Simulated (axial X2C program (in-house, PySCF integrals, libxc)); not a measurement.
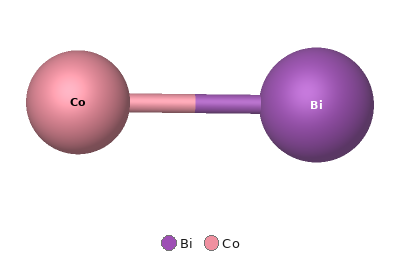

Figure 1. The molecule at the reference distance of 2.522 Å.

Relativistic diatomic calculation for BiCo

System: BiCo, single determinant with Ω = 4.
Method: PBE0, two-component X2C with atomic mean-field Coulomb and Gaunt terms, Bi dyall-cv3z, Co dyall-cv3z (cores contracted) (axial X2C program (in-house, PySCF integrals, libxc)).

## Input
```
{"zs": [83, 27], "q": 0, "bas": ["dyall-cv3z", "dyall-cv3z"], "levels": ["PBE0", "HF", "PBEsol"], "cc": true, "r0": 2.62, "thr": -1.0, "nmax": 90, "npts": 10, "nst": 2, "ntry": 6}
```

The line is the task of a batch: nuclear charges, charge, bases, the levels to run, a first guess of the distance and further settings. This report covers PBE0 with spin-orbit coupling. The log is that of the reference distance 2.522 Å.

Launched within a batch (the task file carries these settings):
```bash
python <driver script> task.json out
```

## Output
```
two-component X2C + atomic mean field  PBE0
basis functions 263  fitting functions 1456  grid points 5803
iter        total energy     max residual
   1     -22934.981742754     2.67e+01
   2     -22935.657886660     5.37e-01
   3     -22935.662722068     3.75e-01
   4     -22935.665314395     1.30e-01
   5     -22935.665488297     3.91e-02
   6     -22935.665583101     1.48e-02
   7     -22935.665589163     3.22e-03
   8     -22935.665589717     1.88e-03
   9     -22935.665590218     8.99e-04
  10     -22935.665590330     3.43e-04
  11     -22935.665590393     2.63e-04
  12     -22935.665590406     6.44e-05
  13     -22935.665590410     3.08e-05
  14     -22935.665590411     4.66e-06
converged
one-electron -32294.81953922  Coulomb 9373.85660798  exact exchange -114.02540890  xc functional -349.40860756  nuclear repulsion 470.21654626  atomic mean-field constant -21.48518897
```

## The points of the curve

```csv
R (Å),E (hartree),"dipole (D; origin at the first atom, positive when the second is positive)",highest filled (eV),lowest empty (eV)
2.371,−22935.662368,2.42,−4.85,−3.01
2.446,−22935.664995,2.42,−4.84,−3.03
2.522,−22935.665590,2.41,−4.83,−3.05
2.610,−22935.664463,2.38,−4.83,−3.07
2.699,−22935.662002,2.34,−4.84,−3.10
```

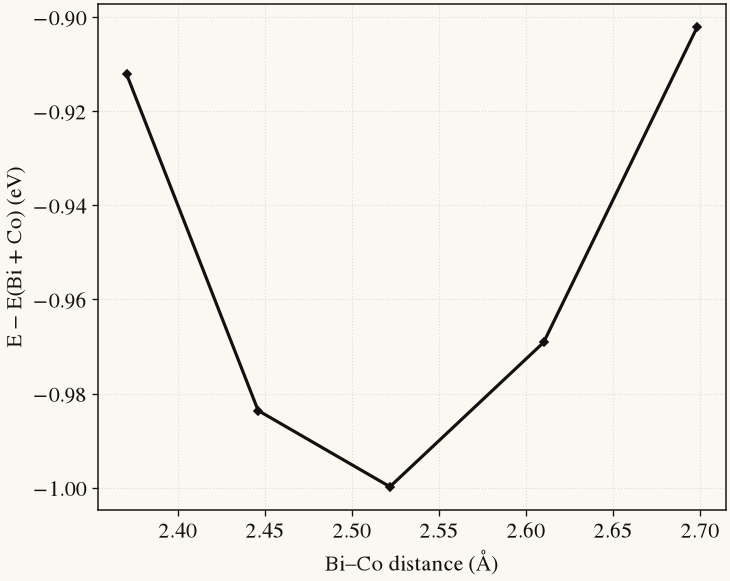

Figure 2. Energy at 5 bond lengths, for one set of occupations held fixed; the line joins the points. A polynomial of degree 3 through 5 points gives rₑ = 2.511 Å, ωₑ = 207.6 cm⁻¹ and Bₑ = 0.05817 cm⁻¹. The minimum lies 1.00 eV below Bi + Co, each computed as one determinant at the same level.

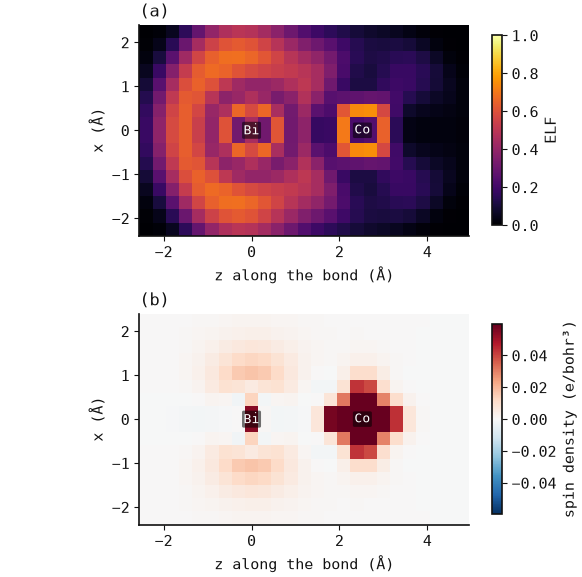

Figure 3. (a) electron localisation function; (b) spin density, in a plane that holds the axis, at 2.52 Å, on points 0.3 Å apart (one half computed, the other mirrored); the structure near the nuclei is finer than these points.

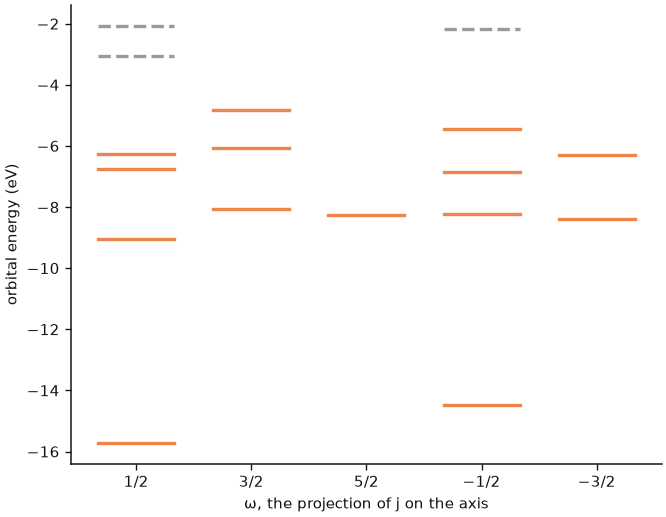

Figure 4. Orbital energies near the frontier at 2.52 Å, filled (solid) and empty (dashed). The highest filled spinor (3/2; 83 % Bi p, 11 % Co p) lies at −4.83 eV, the lowest empty one (1/2; 50 % Bi p, 20 % Co s) at −3.05 eV.

## Results in brief

```tsv
quantity	value
outcome	converged
bond length rₑ	2.511 Å
ωₑ	207.6 cm⁻¹
energy at the minimum	−22935.66561 hartree
depth below the fragments	1.00 eV
hardware	1 thread of Arm Neoverse V1, 24 GiB of memory available, shared host
wall time	20 s
peak memory	0.96 GiB
```

## Notes

Limits: 5 of the 10 points asked for were kept.
